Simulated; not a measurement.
**ZrCuAg in the AlB2 type: electron–phonon coupling and resistivity**

Aim: how strongly do electrons couple to phonons in ZrCuAg in the AlB2 type, and what resistivity does that give?

Calculated with an electronic-structure code; DFT PBEsol, scalar-relativistic, plane waves, PAW; PAW set soft_1.

The structure was built from a prototype and need not be the compound's stable phase.

### Step 1. The starting structure

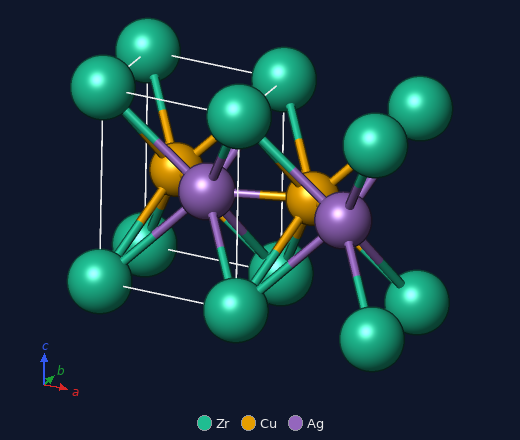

Start, viewed slightly off an axis; zirconium teal, copper orange, silver purple. 2×1×1 cells are drawn. Some periodic images of atoms are drawn too.

Coordinates:

```cif
data_structure
_symmetry_space_group_name_H-M 'P-6m2'
_symmetry_Int_Tables_number 187
_cell_length_a 3.8554
_cell_length_b 3.8554
_cell_length_c 4.0482
_cell_angle_alpha 90.000
_cell_angle_beta 90.000
_cell_angle_gamma 120.000
_cell_volume 52.11
loop_
_atom_site_label
_atom_site_type_symbol
_atom_site_symmetry_multiplicity
_atom_site_Wyckoff_symbol
_atom_site_fract_x
_atom_site_fract_y
_atom_site_fract_z
_atom_site_occupancy
Zr1 Zr 1 a 0.00000 0.00000 0.00000 1
Cu1 Cu 1 d 0.33333 0.66667 0.50000 1
Ag1 Ag 1 f 0.66667 0.33333 0.50000 1
```

### Step 2. Rough relaxation

The start is far from rest, so a relaxation with loose thresholds does the first part.

File input.yaml:

```yaml
crystal:
  lattice:
    - [3.85539, 0.0, 0.0]
    - [-1.9277, 3.33887, 0.0]
    - [0.0, 0.0, 4.04816]
  atoms:
    - { symbol: Zr, position: [0.0, 0.0, 0.0] }
    - { symbol: Cu, position: [0.33333333, 0.66666667, 0.5] }
    - { symbol: Ag, position: [0.66666667, 0.33333333, 0.5] }
kpoints:
  mp_grid: { grid: [6, 6, 6] }
hamiltonian:
  xc: pbesol
  pseudopotentials: { kind: paw, paw: { folder: soft_1 }, xc_functional: pbe }
scf:
  occupations: { method: gaussian, width: 0.1 }
output:
  forces: true
  stress: true
  eigenvalues: true
relax:
  adjacent_minimum: "off"
  f_tol: 0.05
  max_steps: 80
  cell: { stress_tol: 0.5 }
```

The run is started by

```
> dft run input.yaml --threads 4 --pin off --max-ram 12288MiB --backend cpu --events-out ev --progress --plain --runs-dir out
```

Numbers of over 12 decimals in the logs are rounded to 6 here.

Log:

```text
The last accepted step is kept in <dir> (removed where the run ends without a failure and the disk answers)
Engine: dft, x86_64-unknown-linux-gnu
Pseudopotentials: kind: paw
Pseudopotential: Zr, paw, valence charge 12, recommended cutoff 420 eV (normal), soft_1/Zr.paw
Pseudopotential: Cu, paw, valence charge 19, recommended cutoff 420 eV (normal), soft_1/Cu.paw
Pseudopotential: Ag, paw, valence charge 19, recommended cutoff 420 eV (normal), soft_1/Ag.paw
Functional definition: PBEsol
  exchange = pbesol_x
  correlation = pbesol_c
Crystal: 3 atoms, lattice volume = 52.111 Å³
Basis set: ecut = 420 eV, 1033 PW (Γ), exchange–correlation on 54×54×60 points (8 copies of the dense FFT grid, shifted against one another)
Bands: 30, of which v1, the nominal top of the filled ones, is band 25 counted from 1 (24 counted from 0)
Symmetry: 12 space group operations
Space group: P-6m2 (ITA 187), of the structure as read, at distance tolerance 3.7e-5 Å
k-points: 28 of 216 (time reversal used)
Non-local potential: Zr, projectors of the file, l = 0: 3, l = 1: 2, l = 2: 2, l = 3: 1
Non-local potential: Cu, projectors of the file, l = 0: 3, l = 1: 2, l = 2: 3, l = 3: 1
Non-local potential: Ag, projectors of the file, l = 0: 3, l = 1: 2, l = 2: 2, l = 3: 1
PAW form: soft (Blöchl's): semilocal exchange-correlation on the pseudo side does not see the compensation charge
PAW frozen core: Zr, regenerated for the run's functional, and the local potential with it (the file was generated under x = pbe(κ = 0.804, μ = 0.219515), c = pbe(β = 0.066725))
PAW frozen core: Cu, regenerated for the run's functional, and the local potential with it (the file was generated under x = pbe(κ = 0.804, μ = 0.219515), c = pbe(β = 0.066725))
PAW frozen core: Ag, regenerated for the run's functional, and the local potential with it (the file was generated under x = pbe(κ = 0.804, μ = 0.219515), c = pbe(β = 0.066725))
PAW one-centre angular grid: Zr, 590 points (default); XC on 64 Gauss nodes
PAW one-centre angular grid: Cu, 590 points (default); XC on 64 Gauss nodes
PAW one-centre angular grid: Ag, 590 points (default); XC on 64 Gauss nodes
Initial density: superposition of atomic densities (chi_scale 0.1, normalization cell, long waves kept (reshape's long-wave potential 0.00 eV rms))
Initial wavefunctions: pseudopotential atomic-orbital guess
Functional: x = pbesol(κ = 0.804, μ = 0.123457), c = pbesol(β = 0.046)
SCF iter   1: F=—  HF=-18247.028564 eV  |F-HF|=—  |Δ(HF+E_count)|=         —  Δρ=5.61e-1  dr2=1.52e2  ethr=3.10e-3  ⟨swp⟩=4.8  Hψ=2769  notcnv=0
preconditioner: auto → Kerker (q_TF=auto, 2.710 Å⁻¹)  [metal: Δε(μ)=0.030 eV  Ē_g=4.713 eV  σ=0.100 eV  W_gap=0.16  n_scr=20 (ndim 8)  ℏωp=26.2 eV  f_vac=0.000  D(μ)=7.55/eV (n_scr^D=120)]
SCF iter   2: F=—  HF=-18240.133098 eV  |F-HF|=—  |Δ(HF+E_count)|=    6.90e0  Δρ=2.20e-1  dr2=2.72e1  ethr=3.10e-3  ⟨swp⟩=2.2  Hψ=1910  notcnv=0  defer=1
SCF iter   3: F=—  HF=-18238.642791 eV  |F-HF|=—  |Δ(HF+E_count)|=    1.49e0  Δρ=8.48e-2  dr2=4.89e0  ethr=3.10e-3  ⟨swp⟩=2.1  Hψ=1249  notcnv=0  defer=4
SCF iter   4: F=—  HF=-18238.281238 eV  |F-HF|=—  |Δ(HF+E_count)|=   3.62e-1  Δρ=3.52e-2  dr2=8.60e-1  ethr=3.10e-3  ⟨swp⟩=2.0  Hψ=1081  notcnv=0  defer=4
SCF iter   5: F=—  HF=-18238.192846 eV  |F-HF|=—  |Δ(HF+E_count)|=   8.84e-2  Δρ=1.02e-2  dr2=1.02e-1  ethr=1.72e-3  ⟨swp⟩=2.0  Hψ=1069  notcnv=0  defer=7
SCF iter   6: F=—  HF=-18238.176669 eV  |F-HF|=—  |Δ(HF+E_count)|=   1.62e-2  Δρ=5.02e-3  dr2=1.42e-2  ethr=2.04e-4  ⟨swp⟩=1.5  Hψ=975  notcnv=0  defer=7
SCF iter   7: F=—  HF=-18238.175770 eV  |F-HF|=—  |Δ(HF+E_count)|=   8.99e-4  Δρ=1.22e-3  dr2=9.18e-4  ethr=2.85e-5  ⟨swp⟩=2.0  Hψ=976  notcnv=0  defer=7
SCF iter   8: F=—  HF=-18238.175429 eV  |F-HF|=—  |Δ(HF+E_count)|=   3.41e-4  Δρ=4.23e-4  dr2=7.54e-5  ethr=1.84e-6  ⟨swp⟩=2.1  Hψ=1481  notcnv=0  defer=7
SCF iter   9: F=—  HF=-18238.175441 eV  |F-HF|=—  |Δ(HF+E_count)|=   1.17e-5  Δρ=3.53e-4  dr2=5.86e-5  ethr=1.51e-7  ⟨swp⟩=2.0  Hψ=1414  notcnv=0  defer=7
SCF iter  10: F=—  HF=-18238.175433 eV  |F-HF|=—  |Δ(HF+E_count)|=   8.29e-6  Δρ=1.35e-4  dr2=9.38e-6  ethr=1.17e-7  ⟨swp⟩=1.2  Hψ=837  notcnv=0  defer=7
SCF iter  11: F=-18238.175431 eV  HF=-18238.175431 eV  |F-HF|=7.57e-8  |Δ(HF+E_count)|=   1.22e-6  Δρ=1.12e-5  dr2=9.03e-8  ethr=2.00e-10  ⟨swp⟩=5.5  Hψ=3716  notcnv=0
SCF 1 converged in 11 iterations: F = -18238.175431 eV  dr2 = 9.03e-8
  greatest PAW one-centre occupation: 1.002 electrons in one spin orbital (limit 2), on the Ag atom at site 2 (counted from 0), in its partial waves of l = 0
relax step   1: F+E_penalty+E_count = -18238.17543122 eV  Δ(F+E_penalty+E_count) = +0.000e0 eV  max|allowed force component| = 5.320e-17 eV/Å  Δτ_max = 0.0000 Å  P = +13.106 GPa  Ω = 52.111 Å³  (11 SCF iters, dr2 threshold 1.00e-7 eV, accepted)
Crystal: 3 atoms, lattice volume = 53.865 Å³
Basis set: ecut = 420 eV, 1057 PW (Γ), exchange–correlation on 54×54×60 points (8 copies of the dense FFT grid, shifted against one another)
Initial density: handed on by an earlier stage of this run
Initial wavefunctions: those handed on with the density
iter 1 solved again at ethr=1.22e-4 eV; its pass at ethr=3.10e-3 eV (dr2=6.08e-2 eV) is discarded
SCF iter   1: F=—  HF=-18238.847526 eV  |F-HF|=—  |Δ(HF+E_count)|=         —  Δρ=8.44e-3  dr2=6.07e-2  ethr=1.22e-4  ⟨swp⟩=1.0  Hψ=4577  notcnv=0
preconditioner: auto → Resta (q_TF=auto, 2.695 Å⁻¹)  ε∞=8.3  [insulator: Δε(μ)=0.114 eV  Ē_g=10.599 eV  σ=0.100 eV  W_gap=0.54  n_scr=20 (ndim 8)  ℏωp=28.6 eV  f_vac=0.000  D(μ)=3.09/eV (n_scr^D=26)  ε∞_Penn≈8.3]
SCF iter   2: F=—  HF=-18238.837495 eV  |F-HF|=—  |Δ(HF+E_count)|=   1.00e-2  Δρ=3.75e-3  dr2=1.39e-2  ethr=1.21e-4  ⟨swp⟩=1.0  Hψ=841  notcnv=0
SCF iter   3: F=—  HF=-18238.834437 eV  |F-HF|=—  |Δ(HF+E_count)|=   3.06e-3  Δρ=1.65e-3  dr2=1.18e-3  ethr=2.78e-5  ⟨swp⟩=2.0  Hψ=1141  notcnv=0
SCF iter   4: F=—  HF=-18238.834133 eV  |F-HF|=—  |Δ(HF+E_count)|=   3.05e-4  Δρ=7.92e-4  dr2=2.35e-4  ethr=2.37e-6  ⟨swp⟩=2.0  Hψ=1486  notcnv=0
SCF iter   5: F=—  HF=-18238.834090 eV  |F-HF|=—  |Δ(HF+E_count)|=   4.25e-5  Δρ=2.00e-4  dr2=1.67e-5  ethr=4.71e-7  ⟨swp⟩=2.0  Hψ=950  notcnv=0
SCF iter   6: F=—  HF=-18238.834086 eV  |F-HF|=—  |Δ(HF+E_count)|=   3.75e-6  Δρ=4.22e-5  dr2=1.05e-6  ethr=3.35e-8  ⟨swp⟩=2.1  Hψ=1378  notcnv=0
SCF iter   7: F=-18238.834086 eV  HF=-18238.834086 eV  |F-HF|=1.40e-7  |Δ(HF+E_count)|=   1.88e-7  Δρ=1.75e-5  dr2=1.68e-7  ethr=6.00e-10  ⟨swp⟩=5.2  Hψ=3519  notcnv=0
SCF 2 converged in 7 iterations: F = -18238.834086 eV  dr2 = 1.68e-7
[...]
[... from here on, the SCF cycles and remarks between the steps are left out ...]
relax step   4: F+E_penalty+E_count = -18239.46998156 eV  Δ(F+E_penalty+E_count) = -2.949e-1 eV  max|allowed force component| = 4.337e-17 eV/Å  Δτ_max = 0.0000 Å  P = +0.994 GPa  Ω = 52.341 Å³  energy of the carried Pulay correction = -6.533e-4 eV  (8 SCF iters, dr2 threshold 3.00e-7 eV, accepted)
relax step   5: F+E_penalty+E_count = -18239.72661443 eV  Δ(F+E_penalty+E_count) = -2.566e-1 eV  max|allowed force component| = 3.277e-17 eV/Å  Δτ_max = 0.0000 Å  P = +0.781 GPa  Ω = 51.168 Å³  energy of the carried Pulay correction = -3.012e-4 eV  (7 SCF iters, dr2 threshold 3.00e-7 eV, accepted)
relax step   6: F+E_penalty+E_count = -18239.90144413 eV  Δ(F+E_penalty+E_count) = -1.748e-1 eV  max|allowed force component| = 1.489e-17 eV/Å  Δτ_max = 0.0000 Å  P = +1.357 GPa  Ω = 49.813 Å³  energy of the carried Pulay correction = +1.488e-4 eV  (8 SCF iters, dr2 threshold 3.00e-7 eV, accepted)
relax step   7: F+E_penalty+E_count = -18240.01542724 eV  Δ(F+E_penalty+E_count) = -1.140e-1 eV  max|allowed force component| = 1.756e-17 eV/Å  Δτ_max = 0.0000 Å  P = +1.598 GPa  Ω = 48.577 Å³  energy of the carried Pulay correction = +5.550e-4 eV  (8 SCF iters, dr2 threshold 3.00e-7 eV, accepted)
relax step   8: F+E_penalty+E_count = -18240.01289177 eV  Δ(F+E_penalty+E_count) = +2.535e-3 eV  max|allowed force component| = 8.047e-18 eV/Å  Δτ_max = 0.0000 Å  P = -2.191 GPa  Ω = 49.648 Å³  energy of the carried Pulay correction = +8.054e-6 eV  (6 SCF iters, dr2 threshold 3.00e-7 eV, rejected (line search))
relax step   9: F+E_penalty+E_count = -18240.02030075 eV  Δ(F+E_penalty+E_count) = -4.874e-3 eV  max|allowed force component| = 1.130e-17 eV/Å  Δτ_max = 0.0000 Å  P = -0.001 GPa  Ω = 48.985 Å³  energy of the carried Pulay correction = +3.387e-4 eV  (9 SCF iters, accepted)
relax step  10: F+E_penalty+E_count = -18240.04965417 eV  Δ(F+E_penalty+E_count) = -2.935e-2 eV  max|allowed force component| = 1.337e-17 eV/Å  Δτ_max = 0.0000 Å  P = +1.033 GPa  Ω = 48.985 Å³  stress off target by 1.56e0 GPa  SCF on the basis re-selected at this cell (its energy is not comparable with the rows above)  (8 SCF iters)
relax step  11: F+E_penalty+E_count = -18240.05191982 eV  Δ(F+E_penalty+E_count) = -2.266e-3 eV  max|allowed force component| = 8.963e-18 eV/Å  Δτ_max = 0.0000 Å  P = +0.137 GPa  Ω = 49.274 Å³  energy of the carried Pulay correction = -1.164e-4 eV  (6 SCF iters, dr2 threshold 3.00e-7 eV, accepted)
iter 1 solved again at ethr=3.69e-8 eV; its pass at ethr=3.10e-3 eV (dr2=1.85e-5 eV) is discarded
SCF iter   1: F=—  HF=-18240.052043 eV  |F-HF|=—  |Δ(HF+E_count)|=         —  Δρ=1.76e-4  dr2=3.29e-7  ethr=3.69e-8  ⟨swp⟩=3.0  Hψ=5201  notcnv=0
preconditioner: auto → none  [metal: Δε(μ)=0.034 eV  Ē_g=10.913 eV  σ=0.100 eV  W_gap=0.18  n_scr=8 (ndim 8)  ℏωp=29.9 eV  f_vac=0.000  D(μ)=2.31/eV (n_scr^D=26)]
SCF iter   2: F=—  HF=-18240.052039 eV  |F-HF|=—  |Δ(HF+E_count)|=   4.62e-6  Δρ=8.79e-5  dr2=8.54e-8  ethr=6.57e-10  ⟨swp⟩=1.1  Hψ=842  notcnv=0
SCF iter   3: F=—  HF=-18240.052040 eV  |F-HF|=—  |Δ(HF+E_count)|=   1.06e-6  Δρ=7.13e-6  dr2=1.55e-8  ethr=1.71e-10  ⟨swp⟩=1.4  Hψ=944  notcnv=0
iter 4 did not close the SCF: its close was put off for the readings that it lacked (scf_convergence_deferred on its scf_iter line)
SCF iter   4: F=-18240.052040 eV  HF=-18240.052040 eV  |F-HF|=2.18e-11  |Δ(HF+E_count)|=   2.41e-9  Δρ=5.66e-7  dr2=3.05e-11  ethr=3.11e-11  ⟨swp⟩=2.1  Hψ=1207  notcnv=0
iter 5 did not close the SCF: its close was put off for the readings that it lacked (scf_convergence_deferred on its scf_iter line)
SCF iter   5: F=-18240.052040 eV  HF=-18240.052040 eV  |F-HF|=7.28e-12  |Δ(HF+E_count)|=  2.91e-11  Δρ=1.13e-7  dr2=4.13e-12  ethr=1.00e-12  ⟨swp⟩=1.0  Hψ=840  notcnv=0
iter 6 did not close the SCF: its close was put off for the readings that it lacked (scf_convergence_deferred on its scf_iter line)
SCF iter   6: F=-18240.052040 eV  HF=-18240.052040 eV  |F-HF|=7.28e-12  |Δ(HF+E_count)|=  3.64e-12  Δρ=4.54e-8  dr2=3.14e-13  ethr=1.00e-12  ⟨swp⟩=1.0  Hψ=840  notcnv=0
iter 7 did not close the SCF: its close was put off for the readings that it lacked (scf_convergence_deferred on its scf_iter line)
SCF iter   7: F=-18240.052040 eV  HF=-18240.052040 eV  |F-HF|=3.64e-12  |Δ(HF+E_count)|=  7.28e-12  Δρ=1.44e-8  dr2=2.28e-14  ethr=1.00e-12  ⟨swp⟩=1.0  Hψ=840  notcnv=0
SCF iter   8: F=-18240.052040 eV  HF=-18240.052040 eV  |F-HF|=0.00e0  |Δ(HF+E_count)|=  3.64e-12  Δρ=2.81e-9  dr2=3.02e-15  ethr=1.00e-12  ⟨swp⟩=1.1  Hψ=1794  notcnv=0
SCF 12 converged in 8 iterations: F = -18240.052040 eV  dr2 = 3.02e-15
relax step  12: F+E_penalty+E_count = -18240.05203972 eV  Δ(F+E_penalty+E_count) = -1.199e-4 eV  max|allowed force component| = 6.698e-18 eV/Å  Δτ_max = 0.0000 Å  P = +0.135 GPa  Ω = 49.274 Å³  stress off target by 2.34e-1 GPa  SCF on the basis re-selected at this cell (its energy is not comparable with the rows above)  (8 SCF iters)
basis re-selected at this cell: Δ(F+E_penalty+E_count) = -1.199e-4 eV, ΔP = -0.002 GPa vs the last step (what re-selecting the basis moved, of the pressure what is left beyond the Pulay correction that the steps carried, after the strain that the cell walked since its last selection, with what the two solves' SCF thresholds leave and, on support functions, any second-order correction that the steps lacked; it is no m [...]
SCF converged after 8 iterations
Free energy (F): -18240.052040 eV
Harris-Foulkes:  -18240.052040 eV  (|F-HF|=0.00e0)
Internal energy: -18240.040500 eV  (E = F + TS)
E sigma→0 (E₀):  -18240.046270 eV
Entropy (-TS):   -0.011540 eV (-3.847 meV/atom)
Fermi energy:    16.499221 eV
--- Per-component energies (eV) ---
  E_band       = -692.466894
  E_kinetic    = 1046.769092
  E_local      = -7905.324399  (includes V_loc(G=0)·N_el)
  E_nonlocal   = 998.158366
  E_hartree    = 3485.998413
  E_xc         = -382.238426
  E_vxc        = -474.769750  (∫ρ·V_xc dr)
  E_paw        = -8572.769828  (= ΣΔE_a)
  E_vpaw       = -1329.298337  (= ΣTr[D̂ρ^β])
  E_aug_tail   = 0.001312  (compensation charges beyond the density's cutoff)
  E_ewald      = -6911.329694
  E_core_change = 0.694664  (= ΣΔE_core)
  E_smearing   = -0.011540  (= −TS)
  E_closure    = -0.000000  (closes the sum)
  Σ components = -18240.052040   (vs F -18240.052040, Δ=0.00e0)
--- Forces (eV/Å), atoms counted from 1 ---
  atom   1  Zr    -0.00000000    -0.00000000    -0.00000000
  atom   2  Cu    -0.00000000     0.00000000     0.00000000
  atom   3  Ag     0.00000000     0.00000000     0.00000000
  max |Σ_I F_I| component: 8.53e-18 eV/Å
--- Stress (GPa, compression-positive) ---
        0.233656       0.000000       0.000000
        0.000000       0.233656      -0.000000
        0.000000      -0.000000      -0.060859
  P = ⅓ Tr σ = 0.1355 GPa (1.355 kbar)
--- Band table (eV; the first three rows and the last of 28) ---
  k-point 0: bands = [... 21 lower, 14.0784, 14.0784, 15.4661, 15.4692, 15.4692, 20.7200, 20.7200, 20.8562, ... 1 higher]
  k-point 1: bands = [... 21 lower, 13.9034, 13.9034, 16.2962, 16.2962, 16.4991, 19.1426, 19.1426, 21.0862, ... 1 higher]
  k-point 2: bands = [... 21 lower, 13.6584, 14.0450, 17.6932, 17.6932, 17.7366, 18.0100, 18.0100, 21.8243, ... 1 higher]
  k-point 27: bands = [... 21 lower, 14.2550, 15.0720, 15.1575, 16.4518, 16.6265, 18.4045, 20.3599, 21.1244, ... 1 higher]
--- Relaxed structure (10 steps of the walk, 9 accepted, 2 SCFs on fresh bases) ---
  F+E_penalty+E_count = -18240.05203972 eV   max|allowed force component| = 6.698e-18 eV/Å   (the final SCF, on the basis selected at the relaxed cell)
  cell:  # Å, volume = 49.2743 Å³
    - [4.468279, 3.3456540102584935e-6, -9.778130140916896e-18]
    - [-2.234142, 3.869641, 4.889071411012727e-18]
    - [-1.026703127635776e-17, 0, 2.849767]
  atoms:
    - { symbol: Zr, position: [0, 0, 0] }
    - { symbol: Cu, position: [0.333333, 0.666667, 0.5] }
    - { symbol: Ag, position: [0.666667, 0.333333, 0.5] }
```

Wall time 12 s (4 threads of AMD EPYC 9B14 (Zen 4), shared host); peak memory 0.48 GiB; 40 s of CPU time.

Relaxation path:

| step | energy less that of the first step (eV) | largest force component (eV/Å) | pressure (GPa) | volume (Å³) |
| --- | --- | --- | --- | --- |
| 1 | 0.0000 | 0.0000 | 13.11 | 52.11 |
| 2 | -0.6587 | 0.0000 | 3.31 | 53.86 |
| 3 | -0.9997 | 0.0000 | 1.81 | 53.20 |
| 4 | -1.2946 | 0.0000 | 0.99 | 52.34 |
| 5 | -1.5512 | 0.0000 | 0.78 | 51.17 |
| 6 | -1.7260 | 0.0000 | 1.36 | 49.81 |
| 7 | -1.8400 | 0.0000 | 1.60 | 48.58 |
| 8 | -1.8375 | 0.0000 | -2.19 | 49.65 |
| 9 | -1.8449 | 0.0000 | 0.00 | 48.98 |
| 10* | -1.8742 | 0.0000 | 1.03 | 48.98 |
| 11 | -1.8765 | 0.0000 | 0.14 | 49.27 |
| 12* | -1.8766 | 0.0000 | 0.14 | 49.27 |

Relaxation steps marked * repeat the geometry before them on a plane-wave basis chosen anew for their cell, so energy and pressure can jump there. Relaxation step 8 was tried and not accepted.

Forces are held to the 12 operations that the run works with; a distortion that breaks them can't arise in this run.

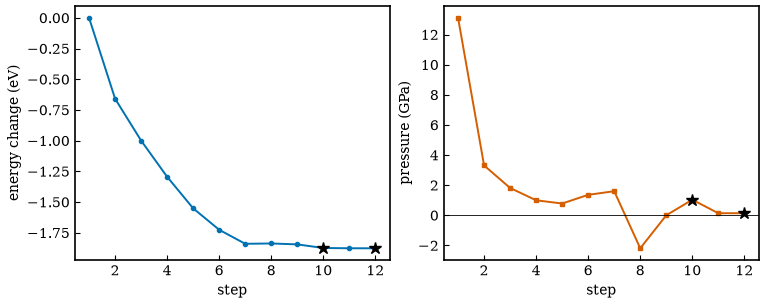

Energy and pressure along the relaxation. Stars mark steps on a basis chosen anew.

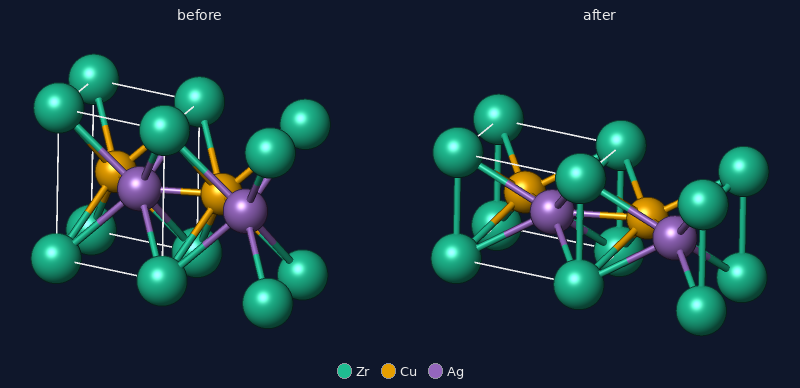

Before and after, at one scale.

| cell as run | before | after | change |
| --- | --- | --- | --- |
| a (Å) | 3.855 | 4.468 | +15.9 % |
| b (Å) | 3.855 | 4.468 | +15.9 % |
| c (Å) | 4.048 | 2.850 | -29.6 % |
| volume (Å³/atom) | 17.37 | 16.42 | -5.4 % |

The relaxed structure:

```
Zr Cu Ag
1.0
     4.46828    0.00000    0.00000
    -2.23414    3.86964    0.00000
     0.00000    0.00000    2.84977
Zr Cu Ag
1 1 1
Direct
  0.00000 0.00000 0.00000
  0.33333 0.66667 0.50000
  0.66667 0.33333 0.50000
```

Numbers from this step:

* pressure: 0.1355 GPa
* volume per atom: 16.42 Å³/atom
* metallic on mesh: yes
* gap on the k-mesh: 0 eV

The largest force is now zero by symmetry and the largest stress component 0.23 GPa.

(Part 1 of 4 ends here.)

[Logs are printed without paths, hosts, clocks, repeated set-up lines and the standing remarks that a program may print on its own settings, such as how far it seeks lower states.]

[Hosts, paths, dates, database ids (printed as entryN), source tags and the programs' standing remarks are cut or masked in the printed files.]
